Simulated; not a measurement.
# Run report: Mg3SiN, single-point calculation

- system: Mg3SiN (P1, 10 atoms in the cell)
- method: DFT PBE, scalar-relativistic, plane waves, PAW, spin-polarised

The structure was made by a generator, so it may or may not be a known phase. Figures and captions count atoms from 1; the log counts them from 0 in places.

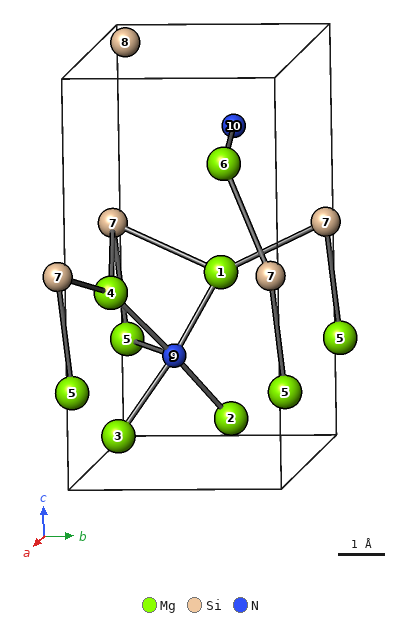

Figure 1. The input geometry (ball-and-stick view of the cell of the calculation, seen slightly off an axis; atoms are numbered from 1 in the order of the input).

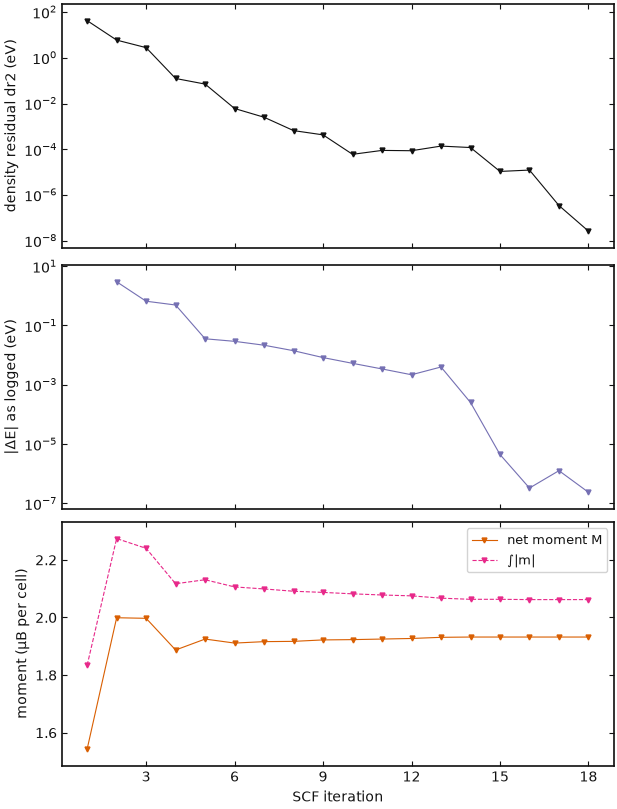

Figure 2. Convergence of the self-consistent field: density residual dr2, size of the energy change and magnetic moment against the SCF iteration. The residual falls almost steadily, with no more than small rises. The net moment goes from 1.5 to 1.9 μB per cell.

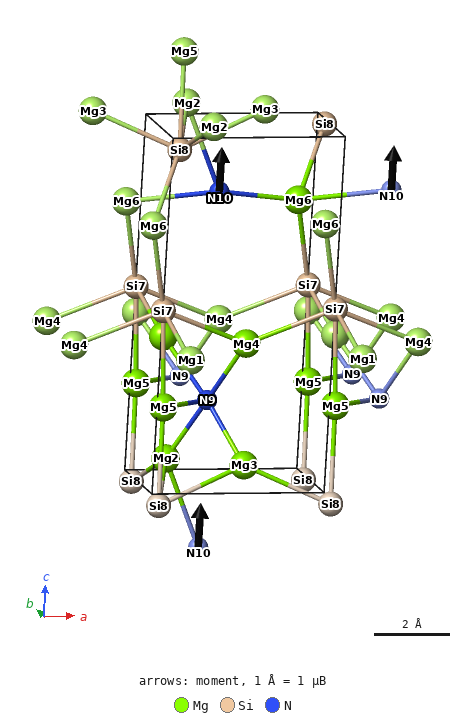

Figure 3. Magnetic moments of the sites as black arrows (ball-and-stick view of the cell of the calculation, seen at an oblique angle; neighbours outside the cell are drawn fainter; atoms are numbered from 1 in the order of the input); small moments hardly show. The run is collinear, so the axis drawn is arbitrary. Site moments: N10 (1.21 μB); Si8 (0.08 μB); N9 (0.05 μB). They are counted near the atoms and needn't add up to the moment of the cell.

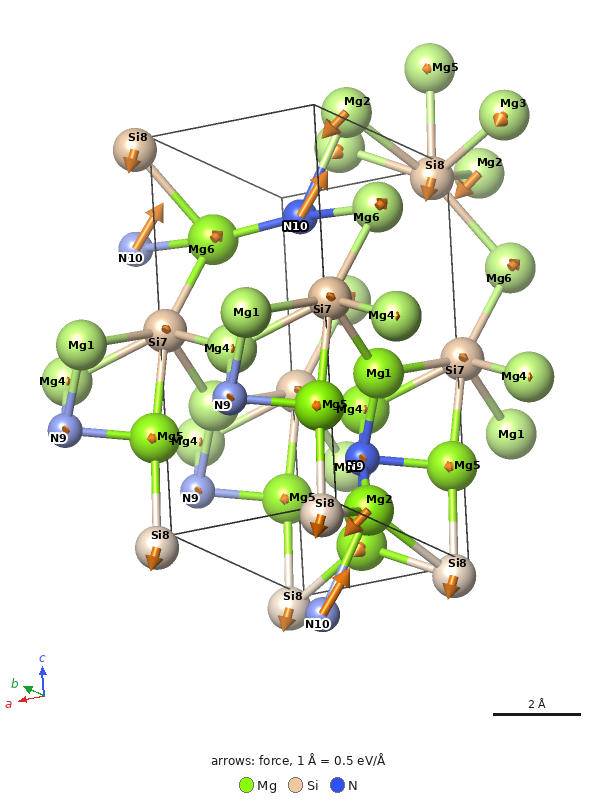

Figure 4. Forces on the atoms as orange arrows (ball-and-stick view of the cell of the calculation, seen at an oblique angle; neighbours outside the cell are drawn fainter; atoms are numbered from 1 in the order of the input); the smallest are left out. The largest act on N10 (0.63 eV/Å); Mg2 (0.42 eV/Å); Si8 (0.29 eV/Å); Mg3 (0.22 eV/Å). The geometry is not a stationary point of this energy.

The input that produced these results follows, with the program's output.

Input file
```yaml
crystal:
  lattice:
    - [4.7250900056, 0.0, 0.0]
    - [0.1601537478, 4.9542084546, 0.0]
    - [0.5806598492, 0.8114961889, 9.582786881]
  atoms:
    - { symbol: Mg, position: [0.0934687992, 0.4948120988, 0.4095414817] }
    - { symbol: Mg, position: [0.1580132919, 0.5481423878, 0.0621122397] }
    - { symbol: Mg, position: [0.5440951305, 0.1192207515, 0.070871693] }
    - { symbol: Mg, position: [0.5094958442, 0.0854846759, 0.415166334] }
    - { symbol: Mg, position: [0.0405098114, 0.0354920887, 0.2413433987] }
    - { symbol: Mg, position: [0.8683847739, 0.7200515751, 0.7743366723] }
    - { symbol: Si, position: [0.9967334479, 0.9650446438, 0.518022496] }
    - { symbol: Si, position: [0.0509610924, 0.0517136295, 0.9641135483] }
    - { symbol: "N", position: [0.34383342, 0.3349190137, 0.2399109818], spin: 1.4 }
    - { symbol: "N", position: [0.3945043888, 0.645119135, 0.8045811546], spin: 1.4 }
basis:
  ecutwfc: 420
kpoints:
  mp_grid: { grid: [4, 4, 2] }
hamiltonian:
  xc: pbe
scf:
  occupations: { method: gaussian, width: 0.1 }
  lower_state_search: "off"
output:
  forces: true
  stress: true
  eigenvalues: true
  populations: true
magnetization:
  spin_polarized: true
```

Command:
```bash
dft run input.yaml --threads 1 --pin off --max-ram 2560MiB --backend cpu --events-out ev --progress --plain --runs-dir out
```

Output
```
Engine: dft, x86_64-unknown-linux-gnu
Pseudopotentials: kind: paw
Pseudopotential: Mg, paw, valence charge 10, recommended cutoff 420 eV (normal), Mg.paw
Pseudopotential: Si, paw, valence charge 4, recommended cutoff 420 eV (normal), Si.paw
Pseudopotential: N, paw, valence charge 5, recommended cutoff 420 eV (normal), N.paw
Functional definition: PBE
  parameter kappa = 0.804
  parameter beta = 0.06672455060314922
  exchange = pbe_x(kappa = kappa, mu = beta*pi^2/3)
  correlation = pbe_c(beta = beta)
Crystal: 10 atoms, lattice volume = 224.324 Å³
Basis set: ecut = 420 eV, 4391 PW (Γ), exchange–correlation on 64×72×144 points (8 copies of the dense FFT grid, shifted against one another)
Bands: 51, of which v1, the nominal top of the filled ones, is band 39 counted from 1 (38 counted from 0)
Symmetry: 1 space group operations
Space group: P1 (ITA 1), of the structure as read, at distance tolerance 6.1e-5 Å
Magnetic group: BNS 1.1 (UNI 1), of the structure as read, at distance tolerance 6.1e-5 Å
k-points: 20 of 32 (time reversal used)
Non-local potential: Mg, projectors of the file, l = 0: 3, l = 1: 2, l = 2: 1
Non-local potential: Si, projectors of the file, l = 0: 2, l = 1: 2, l = 2: 2
Non-local potential: N, projectors of the file, l = 0: 2, l = 1: 2, l = 2: 1
PAW form: soft (Blöchl's): semilocal exchange-correlation on the pseudo side does not see the compensation charge
PAW one-centre angular grid: Mg, 110 points (default); XC on 64 Gauss nodes
PAW one-centre angular grid: Si, 110 points (default); XC on 64 Gauss nodes
PAW one-centre angular grid: N, 110 points (default); XC on 64 Gauss nodes
Initial density: superposition of atomic densities (chi_scale 0.1, normalization cell, long waves kept (reshape's long-wave potential 0.54 eV rms))
Starting moments: Σ|m| = 2.8 μB on 2 of 10 sites
Initial wavefunctions: pseudopotential atomic-orbital guess
Functional: x = pbe(κ = 0.804, μ = 0.2195149727645171), c = pbe(β = 0.06672455060314922)
SCF iter   1: F=—  HF=-13582.852943 eV  |F-HF|=—  |Δ(HF+E_count)|=         —  Δρ=4.67e-2 (↑4.67e-2 ↓4.04e-2)  dr2=4.32e1  dr2_m=6.82e-1  M=1.543 μB ∫|m|=1.834 μB  β_m=0.30  ethr=3.10e-3  ⟨swp⟩=9.8  Hψ=9728  notcnv=0
preconditioner: auto → Kerker (q_TF=auto, 2.288 Å⁻¹)  [metal: Δε(μ)=0.010 eV  Ē_g=6.947 eV  σ=0.100 eV  W_gap=0.06  n_scr=44 (ndim 8)  ℏωp=13.1 eV  f_vac=0.032  D(μ)=5.82/eV (n_scr^D=40)]
spin=Collinear: Kerker preconditioning applied to the charge; magnetization (m = ρ↑ − ρ↓) channel mixes plain (no charge-response kernel on spin).
SCF iter   2: F=—  HF=-13579.875483 eV  |F-HF|=—  |Δ(HF+E_count)|=    2.98e0  Δρ=2.29e-2 (↑2.11e-2 ↓2.29e-2)  dr2=6.08e0  dr2_m=5.21e-1  M=1.999 μB ∫|m|=2.274 μB  β_m=0.30  ethr=3.10e-3  ⟨swp⟩=3.0  Hψ=3462  notcnv=0  defer=188
preconditioner: auto → Resta (q_TF=auto, 2.288 Å⁻¹)  ε∞=4.4  [insulator: Δε(μ)=0.138 eV  Ē_g=7.286 eV  σ=0.100 eV  W_gap=0.65  n_scr=44 (ndim 8)  ℏωp=13.4 eV  f_vac=0.026  D(μ)=1.00/eV (n_scr^D=2)  ε∞_Penn≈4.4]
spin=Collinear: Resta preconditioning applied to the charge; magnetization (m = ρ↑ − ρ↓) channel mixes plain (no charge-response kernel on spin).
SCF iter   3: F=—  HF=-13579.217741 eV  |F-HF|=—  |Δ(HF+E_count)|=   6.58e-1  Δρ=1.61e-2 (↑1.54e-2 ↓1.61e-2)  dr2=2.84e0  dr2_m=2.95e-1  M=1.997 μB ∫|m|=2.240 μB  β_m=0.30  ethr=3.10e-3  ⟨swp⟩=2.1  Hψ=2621  notcnv=0  defer=222
SCF iter   4: F=—  HF=-13578.727895 eV  |F-HF|=—  |Δ(HF+E_count)|=   4.90e-1  Δρ=9.85e-3 (↑9.85e-3 ↓7.68e-3)  dr2=1.27e-1  dr2_m=1.32e-1  M=1.887 μB ∫|m|=2.117 μB  β_m=0.30  ethr=3.10e-3  ⟨swp⟩=3.1  Hψ=2816  notcnv=0  defer=222
SCF iter   5: F=—  HF=-13578.763445 eV  |F-HF|=—  |Δ(HF+E_count)|=   3.56e-2  Δρ=7.15e-3 (↑6.46e-3 ↓7.15e-3)  dr2=7.23e-2  dr2_m=8.91e-2  M=1.925 μB ∫|m|=2.131 μB  β_m=0.30  ethr=1.63e-4  ⟨swp⟩=2.1  Hψ=2967  notcnv=0  defer=222
SCF iter   6: F=—  HF=-13578.792666 eV  |F-HF|=—  |Δ(HF+E_count)|=   2.92e-2  Δρ=5.31e-3 (↑4.95e-3 ↓5.31e-3)  dr2=6.17e-3  dr2_m=5.33e-2  M=1.911 μB ∫|m|=2.106 μB  β_m=0.30  ethr=9.27e-5  ⟨swp⟩=2.0  Hψ=2325  notcnv=0  defer=222
SCF iter   7: F=—  HF=-13578.814217 eV  |F-HF|=—  |Δ(HF+E_count)|=   2.16e-2  Δρ=4.29e-3 (↑3.93e-3 ↓4.29e-3)  dr2=2.56e-3  dr2_m=3.43e-2  M=1.916 μB ∫|m|=2.099 μB  β_m=0.30  ethr=7.91e-6  ⟨swp⟩=2.0  Hψ=2418  notcnv=0  defer=222
SCF iter   8: F=—  HF=-13578.828324 eV  |F-HF|=—  |Δ(HF+E_count)|=   1.41e-2  Δρ=3.30e-3 (↑3.30e-3 ↓3.27e-3)  dr2=6.66e-4  dr2_m=2.21e-2  M=1.917 μB ∫|m|=2.091 μB  β_m=0.30  ethr=3.28e-6  ⟨swp⟩=2.0  Hψ=2418  notcnv=0  defer=222
SCF iter   9: F=—  HF=-13578.836596 eV  |F-HF|=—  |Δ(HF+E_count)|=   8.27e-3  Δρ=2.74e-3 (↑2.58e-3 ↓2.74e-3)  dr2=4.34e-4  dr2_m=1.45e-2  M=1.922 μB ∫|m|=2.087 μB  β_m=0.30  ethr=8.53e-7  ⟨swp⟩=2.0  Hψ=2440  notcnv=0  defer=222
SCF iter  10: F=—  HF=-13578.841888 eV  |F-HF|=—  |Δ(HF+E_count)|=   5.29e-3  Δρ=2.14e-3 (↑2.14e-3 ↓2.14e-3)  dr2=6.11e-5  dr2_m=9.41e-3  M=1.923 μB ∫|m|=2.082 μB  β_m=0.30  ethr=5.56e-7  ⟨swp⟩=2.0  Hψ=2425  notcnv=0  defer=222
SCF iter  11: F=—  HF=-13578.845308 eV  |F-HF|=—  |Δ(HF+E_count)|=   3.42e-3  Δρ=1.77e-3 (↑1.69e-3 ↓1.77e-3)  dr2=9.06e-5  dr2_m=6.17e-3  M=1.925 μB ∫|m|=2.078 μB  β_m=0.30  ethr=7.84e-8  ⟨swp⟩=2.9  Hψ=2984  notcnv=0  defer=225
Mixer restart at iter 11: flushing history
spin-set hold released at iteration 11 (site moments contracting): the magnetisation degrees of freedom join the quasi-Newton model from the next iteration; the mixer history was flushed
SCF iter  12: F=—  HF=-13578.847484 eV  |F-HF|=—  |Δ(HF+E_count)|=   2.18e-3  Δρ=1.44e-3 (↑1.38e-3 ↓1.44e-3)  dr2=8.78e-5  dr2_m=4.05e-3  M=1.927 μB ∫|m|=2.075 μB  β_m=0.51  ethr=7.84e-8  ⟨swp⟩=2.3  Hψ=2436  notcnv=0  defer=225
SCF iter  13: F=—  HF=-13578.851467 eV  |F-HF|=—  |Δ(HF+E_count)|=   3.98e-3  Δρ=4.16e-4 (↑2.69e-4 ↓4.16e-4)  dr2=1.40e-4  dr2_m=2.36e-4  M=1.931 μB ∫|m|=2.067 μB  β_m=0.69  ethr=7.84e-8  ⟨swp⟩=3.0  Hψ=3030  notcnv=0  defer=225
SCF iter  14: F=—  HF=-13578.851720 eV  |F-HF|=—  |Δ(HF+E_count)|=   2.53e-4  Δρ=1.14e-4 (↑1.14e-4 ↓9.96e-5)  dr2=1.21e-4  dr2_m=5.24e-6  M=1.932 μB ∫|m|=2.063 μB  β_m=0.64  ethr=7.84e-8  ⟨swp⟩=2.7  Hψ=2769  notcnv=0  defer=225
SCF iter  15: F=—  HF=-13578.851716 eV  |F-HF|=—  |Δ(HF+E_count)|=   4.46e-6  Δρ=4.27e-5 (↑3.22e-5 ↓4.27e-5)  dr2=1.09e-5  dr2_m=1.94e-6  M=1.932 μB ∫|m|=2.063 μB  β_m=0.80  ethr=7.84e-8  ⟨swp⟩=2.0  Hψ=2428  notcnv=0  defer=225
SCF iter  16: F=—  HF=-13578.851716 eV  |F-HF|=—  |Δ(HF+E_count)|=   3.29e-7  Δρ=3.98e-5 (↑2.43e-5 ↓3.98e-5)  dr2=1.25e-5  dr2_m=3.05e-7  M=1.932 μB ∫|m|=2.062 μB  β_m=0.80  ethr=1.39e-8  ⟨swp⟩=2.0  Hψ=2402  notcnv=0  defer=225
SCF iter  17: F=—  HF=-13578.851715 eV  |F-HF|=—  |Δ(HF+E_count)|=   1.27e-6  Δρ=9.01e-6 (↑4.77e-6 ↓9.01e-6)  dr2=3.51e-7  dr2_m=6.01e-8  M=1.932 μB ∫|m|=2.062 μB  β_m=0.90  ethr=1.39e-8  ⟨swp⟩=2.0  Hψ=2388  notcnv=0  defer=225
SCF iter  18: F=-13578.851715 eV  HF=-13578.851715 eV  |F-HF|=1.42e-8  |Δ(HF+E_count)|=   2.37e-7  Δρ=2.16e-6 (↑1.20e-6 ↓2.16e-6)  dr2=2.66e-8  dr2_m=3.80e-9  M=1.932 μB ∫|m|=2.062 μB  ethr=1.28e-10  ⟨swp⟩=12.2  Hψ=9714  notcnv=0
SCF 1 converged in 18 iterations: F = -13578.851715 eV  dr2 = 2.66e-8
  greatest PAW one-centre occupation: 1.000 electrons in one spin orbital (limit 2), on the Mg atom at site 4 (counted from 0), in its partial waves of l = 0
SCF converged after 18 iterations
Magnetization: 1.9318 μB (39.9659 up, 38.0341 down)
Absolute magnetization: 2.0628 μB (∫|ρ↑−ρ↓|, with the PAW one-centre terms)
Spin contamination: 0.0463 ħ² per cell (⟨S²⟩ above its minimum at these occupations)
Per-site moments (μB) at R_I (Å): [(0.0008988468223275236, 0.8874149765439545), (0.004398416946855889, 0.8877711939420598), (0.009536541944916968, 0.8980542684605652), (0.0025599135562063965, 0.8970936431680445), (0.005930001736769424, 0.8641588422040719), (-0.0035640183250702805, 0.9400123512375597), (0.04424395546204337, 1.069563377541488), (0.08412426172711938, 1.0610527013146724), (0.051662916329470884, 0.8641588422040719), (1.2126394504604479, 0.9400123512375597)]
Free energy (F): -13578.851715 eV
Harris-Foulkes:  -13578.851715 eV  (|F-HF|=1.42e-8)
Internal energy: -13578.845516 eV  (E = F + TS)
E sigma→0 (E₀):  -13578.848616 eV
Entropy (-TS):   -0.006199 eV (-0.620 meV/atom)
Fermi energy:    3.852509 eV
--- Per-component energies (eV) ---
  E_band       = -2243.963318
  E_kinetic    = 779.608311
  E_local      = -12362.710406  (includes V_loc(G=0)·N_el)
  E_nonlocal   = 718.176807
  E_hartree    = 4645.665581
  E_xc         = -398.900597
  E_vxc        = -462.920442  (∫ρ·V_xc dr)
  E_paw        = -3031.660240  (= ΣΔE_a)
  E_vpaw       = -207.448715  (= ΣTr[D̂ρ^β])
  E_aug_tail   = 0.000173  (compensation charges beyond the density's cutoff)
  E_ewald      = -3929.025146
  E_smearing   = -0.006199  (= −TS)
  E_closure    = -0.000000  (closes the sum)
  Σ components = -13578.851715   (vs F -13578.851715, Δ=0.00e0)
--- Forces (eV/Å), atoms counted from 1 ---
  atom   1  Mg     0.00682314    -0.01504920    -0.00464701
  atom   2  Mg     0.31352634     0.04252844    -0.28363100
  atom   3  Mg     0.01971264     0.13122963    -0.17649621
  atom   4  Mg    -0.04129973    -0.02256503    -0.00221026
  atom   5  Mg     0.05603707     0.07969416    -0.02674864
  atom   6  Mg    -0.07145642    -0.08932807     0.11779521
  atom   7  Si    -0.01896873    -0.03924938     0.07572491
  atom   8  Si     0.08992808    -0.01789734    -0.27042388
  atom   9  N     -0.01718836    -0.03038740     0.04006202
  atom  10  N     -0.33706997    -0.03900549     0.53054698
  max |Σ_I F_I| component: 4.41e-5 eV/Å
--- Stress (GPa, compression-positive) ---
       -0.519086      -0.123679       0.526552
       -0.123679      -0.187955       0.363882
        0.526544       0.363881      -1.525949
  P = ⅓ Tr σ = -0.7443 GPa (-7.443 kbar)
--- Band table (eV; the first three rows and the last of 40) ---
  k-point 0 ↑: bands = ["-71.7626", "-71.6032", "-71.5938", "-71.5058", "-71.5011", "-71.2766", "-38.5949", "-38.5056", "-38.4562", "-38.4167", "-38.4043", "-38.3610", "-38.3592", "-38.3330", "-38.3296", "-38.3029", "-38.2769", "-38.2440", "-38.2359", "-38.2133", "-38.2024", "-38.1000", "-38.0037", "-37.9925", "-9.3087", "-9.1537", "-3.6431", "-3.5996", "0.5088", "0.6232", "0.9525", "1.4714", "1.5676", "1.6705", "2.0743", "2.8807", "3.0902", "3.2714", "3.4904", "3.7950", "4.5563", "5.3831", "5.8157", "6.1041", "6.4475", "6.8381", "7.9136", "8.5080", "8.9783", "9.2412", "9.5851"]
  k-point 1 ↑: bands = ["-71.7626", "-71.6032", "-71.5938", "-71.5058", "-71.5011", "-71.2766", "-38.5949", "-38.5056", "-38.4562", "-38.4167", "-38.4043", "-38.3610", "-38.3592", "-38.3330", "-38.3296", "-38.3029", "-38.2769", "-38.2440", "-38.2359", "-38.2133", "-38.2024", "-38.1000", "-38.0037", "-37.9925", "-9.3050", "-9.1577", "-3.6513", "-3.5891", "0.2755", "0.7908", "1.0700", "1.5833", "1.6383", "1.8660", "1.9912", "2.5111", "2.8687", "3.2691", "3.3737", "3.5608", "5.1503", "5.6373", "5.8972", "6.1683", "6.3570", "6.9995", "7.9665", "8.6712", "8.7903", "8.9374", "9.3565"]
  k-point 2 ↑: bands = ["-71.7626", "-71.6032", "-71.5938", "-71.5058", "-71.5011", "-71.2766", "-38.5949", "-38.5056", "-38.4561", "-38.4168", "-38.4043", "-38.3609", "-38.3589", "-38.3331", "-38.3299", "-38.3030", "-38.2769", "-38.2439", "-38.2359", "-38.2133", "-38.2024", "-38.1001", "-38.0036", "-37.9926", "-9.2842", "-9.1461", "-3.5867", "-3.4402", "0.0805", "0.1668", "0.8918", "1.3669", "1.5745", "1.9688", "2.1678", "2.3849", "2.7640", "3.2495", "3.5898", "3.7687", "5.1942", "5.6927", "6.1304", "6.4368", "6.8283", "7.3315", "7.6074", "8.0488", "8.6863", "8.8866", "8.9895"]
  k-point 19 ↓: bands = ["-71.7620", "-71.6001", "-71.5978", "-71.4993", "-71.4988", "-71.2716", "-38.5949", "-38.5048", "-38.4553", "-38.4128", "-38.4084", "-38.3638", "-38.3548", "-38.3320", "-38.3263", "-38.3014", "-38.2839", "-38.2341", "-38.2309", "-38.2066", "-38.2003", "-38.0952", "-37.9966", "-37.9879", "-9.1301", "-7.0108", "-2.9633", "-2.8833", "-0.2512", "-0.0682", "0.6293", "0.9387", "1.4292", "1.8912", "2.2897", "2.4108", "2.8853", "3.4419", "3.8623", "4.6462", "5.0619", "5.8771", "6.3984", "6.8083", "7.4289", "8.0932", "8.2280", "9.1339", "10.1193", "10.3556", "10.6289"]
--- Löwdin populations: 10 sites ---
  site symbol       q [e]    m [muB]
     0     Mg      8.7479    -0.0021
     1     Mg      8.7234    -0.0049
     2     Mg      8.7495     0.0244
     3     Mg      8.7530     0.0010
     4     Mg      8.8511     0.0112
     5     Mg      8.6093    -0.0229
     6     Si      5.9101     0.0925
     7     Si      5.7314     0.1687
     8      N      6.7897     0.0627
     9      N      5.9130     1.5616
  spilling = 0.015661 (of n_electrons = 78.000000)
```

File populations.tsv
```
# site	symbol	l	j	q_up	q_dn
# orbitals = lowdin
# n_electrons = 78.000000
# spilling = 0.015661
0	Mg	0_2S	-	0.998350	0.998340
0	Mg	0_3S	-	0.374579	0.376726
0	Mg	1_2P	-	2.999942	2.999938
1	Mg	0_2S	-	0.998315	0.998283
1	Mg	0_3S	-	0.360992	0.365962
1	Mg	1_2P	-	2.999940	2.999926
2	Mg	0_2S	-	0.997951	0.997939
2	Mg	0_3S	-	0.389068	0.364654
2	Mg	1_2P	-	2.999928	2.999914
3	Mg	0_2S	-	0.998010	0.998005
3	Mg	0_3S	-	0.379059	0.378023
3	Mg	1_2P	-	2.999935	2.999927
4	Mg	0_2S	-	0.997715	0.997717
4	Mg	0_3S	-	0.433533	0.422369
4	Mg	1_2P	-	2.999915	2.999900
5	Mg	0_2S	-	0.998884	0.998845
5	Mg	0_3S	-	0.294393	0.317360
5	Mg	1_2P	-	2.999935	2.999922
6	Si	0_3S	-	0.861001	0.857427
6	Si	1_3P	-	2.140288	2.051366
7	Si	0_3S	-	0.880935	0.857111
7	Si	1_3P	-	2.069136	1.924249
8	N	0_2S	-	0.926170	0.924548
8	N	1_2P	-	2.500054	2.438942
9	N	0_2S	-	0.971353	0.957600
9	N	1_2P	-	2.765937	1.218112
```

Summary

```tsv
quantity	value
outcome	converged
space group (tolerance 0.01 Å)	P1 (1)
electrons treated	78
free energy	−13578.8517 eV
Fermi energy	3.853 eV
gap on the k-point mesh	none (metallic)
net moment of the cell	1.93 μB
integrated absolute moment	2.06 μB
pressure	−0.74 GPa
largest force (length of the vector)	0.630 eV/Å
hardware	1 thread of Intel Xeon (Sapphire Rapids), 128 GiB of memory available, shared host
wall time	52 s
peak memory	0.64 GiB
```
